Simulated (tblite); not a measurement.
# IPEA1-xTB run of CH6GeN2Si (SMILES N#C[SiH2][GeH2][NH2])

Aim: the energy difference between two shapes of CH6GeN2Si at IPEA1-xTB, from 2 runs. 

Program for the calculation: tblite 0.8.0.

### Step 1. The structure to begin with

The species is CH6GeN2Si (11 atoms), meant as a singlet with charge 0. SMILES: `N#C[SiH2][GeH2][NH2]`. The shape is built from the SMILES string. This is one conformer, not always the lowest.

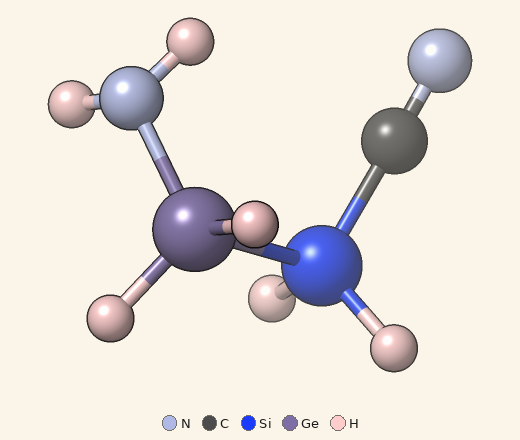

Viewed from a chosen angle; nitrogen light blue, carbon dark grey, silicon blue, germanium purple, hydrogen pink.

### Step 2. Energy and one-electron properties at IPEA1-xTB

run.py

```python
import json
import numpy as np
from tblite.interface import Calculator
from rdkit import Chem
from rdkit.Chem import AllChem

m = Chem.AddHs(Chem.MolFromSmiles('N#C[SiH2][GeH2][NH2]'))
AllChem.EmbedMolecule(m, randomSeed=4735)
AllChem.MMFFOptimizeMolecule(m, maxIters=1000)
symbols = [a.GetSymbol() for a in m.GetAtoms()]
numbers = np.array([a.GetAtomicNum() for a in m.GetAtoms()])
positions = m.GetConformer().GetPositions() / 0.529177210903

tb = Calculator("IPEA1-xTB", numbers, positions, charge=0, uhf=0)
tb.set("verbosity", 0)
tb.add("bond-orders")
tb.add("molecular-multipoles")
sp = tb.singlepoint()

thr = 0.1
print(f"E(total): {sp.get('energy'):.8f} Eh")
eps = np.atleast_2d(sp.get("orbital-energies")) * 27.211386
occ = np.atleast_2d(sp.get("orbital-occupations"))
filled = occ.sum(axis=0) if eps.shape[0] == 1 else occ[0]
homo = np.nonzero(filled > 0.5)[0].max()
print("  MO   occupation   energy/eV")
for i in range(max(0, homo - 4), min(eps.shape[1], homo + 5)):
    print(f"{i + 1:4d} {filled[i]:10.4f} {eps[0, i]:12.4f}")
mu = sp.get("dipole") * 2.541746
print(f"|mu|: {np.linalg.norm(mu):.4f} D, components " + " ".join(f"{c:.4f}" for c in mu))
q = sp.get("charges")
print("atom     charge    atomic energy/Eh")
for i, (s, e) in enumerate(zip(symbols, sp.get("energies"))):
    print(f"{s:<2}{i + 1:<3} {q[i]:9.4f} {e:14.6f}")
bo = sp.get("bond-orders")
bo = bo[..., 0] if bo.ndim == 3 else bo
print("Bond orders above {}:".format(thr))
for i in range(len(symbols)):
    for k in range(i):
        if bo[i, k] > thr:
            print(f"  {symbols[k]}{k + 1}-{symbols[i]}{i + 1}  {bo[i, k]:.3f}")
print("traceless quadrupole (xx xy yy xz yz zz, e bohr^2):", np.round(sp.get("quadrupole"), 4))
out = {k: np.asarray(sp.get(k)).tolist() for k in ("energy", "gradient", "charges", "dipole", "orbital-energies", "orbital-occupations", "bond-orders", "energies", "quadrupole")}
out.update(symbols=symbols, positions=(positions * 0.529177210903).tolist())
json.dump(out, open("results.json", "w"))
```

Launch:

```bash
$ python run.py
```

Log:

```text
E(total): -17.50267014 Eh
  MO   occupation   energy/eV
  10     2.0000     -14.3457
  11     2.0000     -13.9583
  12     2.0000     -13.7547
  13     2.0000     -13.4309
  14     2.0000     -11.6426
  15     0.0000      -8.0794
  16     0.0000      -7.9547
  17     0.0000      -6.9524
  18     0.0000      -6.5647
|mu|: 2.6762 D, components 0.2241 -1.9785 -1.7882
atom     charge    atomic energy/Eh
N 1     -0.1950      -3.710427
C 2      0.1022      -2.389285
Si3      0.2364      -2.017757
Ge4     -0.3444      -2.541407
N 5     -0.2860      -3.732134
H 6     -0.0058      -0.518884
H 7     -0.0072      -0.518572
H 8      0.0552      -0.507644
H 9      0.0582      -0.504604
H 10     0.1899      -0.531611
H 11     0.1964      -0.530347
Bond orders above 0.1:
  N1-C2  2.900
  N1-Si3  0.113
  C2-Si3  0.996
  Si3-Ge4  1.197
  Ge4-N5  1.265
  Si3-H6  0.872
  Si3-H7  0.883
  Ge4-H8  0.902
  Ge4-H9  0.909
  N5-H10  0.912
  N5-H11  0.904
traceless quadrupole (xx xy yy xz yz zz, e bohr^2): [ -0.1386 -14.757   -7.5678   4.9354  -0.4719   7.7064]
```

It took 0.26 s on 1 thread of Arm Neoverse V1, shared host.

Atomic charges (e):

```
atom  Mulliken
  N1    -0.195
  C2    +0.102
 Si3    +0.236
 Ge4    -0.344
  N5    -0.286
  H6    -0.006
  H7    -0.007
  H8    +0.055
  H9    +0.058
 H10    +0.190
 H11    +0.196
```

### Step 3. The distorted shape, same level

run.py

```python
# IPEA1-xTB solvation energies
import json
import numpy as np
from tblite.interface import Calculator
from tblite.interface import symbols_to_numbers

geometry = """
N     -0.547945     3.085738    -0.020471
C     -0.569227     2.120568     0.606136
Si    -0.089747     0.521576     1.331749
Ge    -0.296722    -1.098971    -0.336101
N      0.796532    -0.891584    -1.931446
H      1.288320     0.629968     1.957522
H     -1.281018     0.526394     2.352119
H      0.084795    -2.511899     0.092977
H     -1.735758    -1.287972    -0.966420
H      0.534759    -0.040875    -2.162166
H      1.747195    -0.862862    -1.599164
"""
lines = [l.split() for l in geometry.strip().splitlines()]
symbols = [l[0] for l in lines]
numbers = np.array(symbols_to_numbers(symbols))
positions = np.array([l[1:4] for l in lines], float) / 0.5291772

def energy(solvent=None):
    calc = Calculator("IPEA1-xTB", numbers, positions, charge=0, uhf=0)
    calc.set("verbosity", 0)
    if solvent:
        calc.add("gbsa-solvation", solvent)
    return calc.singlepoint()

result = energy()
solvents = ["ch2cl2", "benzene", "acetone", "water", "acetonitrile", "methanol", "dmso", "thf"]
runs = [energy(s) for s in solvents]
print(f"gas phase: E = {result.get('energy'):.8f} Eh, dipole {np.linalg.norm(result.get('dipole')) * 2.541746:.3f} D")
print("solvent          dG(solv)/kJ/mol   dipole/D")
for s, x in zip(solvents, runs):
    print(f"{s:<14} {(x.get('energy') - result.get('energy')) * 2625.4996:12.4f} {np.linalg.norm(x.get('dipole')) * 2.541746:12.3f}")
out = {k: np.asarray(result.get(k)).tolist() for k in ("energy", "gradient", "charges", "dipole", "orbital-energies", "orbital-occupations")}
out.update(symbols=symbols, positions=(positions * 0.529177210903).tolist(), state_energies=[float(x.get("energy")) for x in runs], state_dipoles=[float(np.linalg.norm(x.get("dipole"))) for x in runs])
json.dump(out, open("results.json", "w"))
```

Launch:

```bash
$ python run.py
```

Log:

```text
gas phase: E = -17.47724856 Eh, dipole 3.566 D
solvent          dG(solv)/kJ/mol   dipole/D
ch2cl2             -31.4353        3.976
benzene            -28.4189        3.909
acetone            -30.9832        4.012
water              -12.5668        3.951
acetonitrile       -33.4572        4.057
methanol           -28.2621        3.944
dmso               -33.6012        4.061
thf                -32.8255        3.908
```

Wall time 0.22 s (1 thread of Arm Neoverse V1, shared host).

Atomic charges (e):

```
atom  Mulliken
  N1    -0.195
  C2    +0.100
 Si3    +0.280
 Ge4    -0.338
  N5    -0.300
  H6    +0.007
  H7    -0.018
  H8    +0.043
  H9    +0.045
 H10    +0.188
 H11    +0.190
```

### Step 4. What came out

At IPEA1-xTB:

| quantity | value |
| --- | --- |
| first shape: total energy | -17.50267 Eh |
| first shape: dipole moment | 2.68 D |
| first shape: HOMO energy | -11.64 eV |
| first shape: LUMO energy | -8.08 eV |
| first shape: HOMO–LUMO gap | 3.56 eV |
| first shape: largest force on an atom | 2.604 eV/Å |
| distorted shape: total energy | -17.47725 Eh |
| distorted shape: dipole moment | 3.57 D |
| distorted shape: HOMO energy | -12.15 eV |
| distorted shape: LUMO energy | -8.03 eV |
| distorted shape: HOMO–LUMO gap | 4.12 eV |
| distorted shape: largest force on an atom | 7.983 eV/Å |
| energy change with the atoms displaced | 0.692 eV |

With the atoms displaced the energy rises by 0.69 eV (66.7 kJ/mol). The first shape isn't relaxed at this level, so the change isn't measured from a minimum. The largest force (first shape) is 2.60 eV/Å: the shape isn't a stationary point for this species at this level.
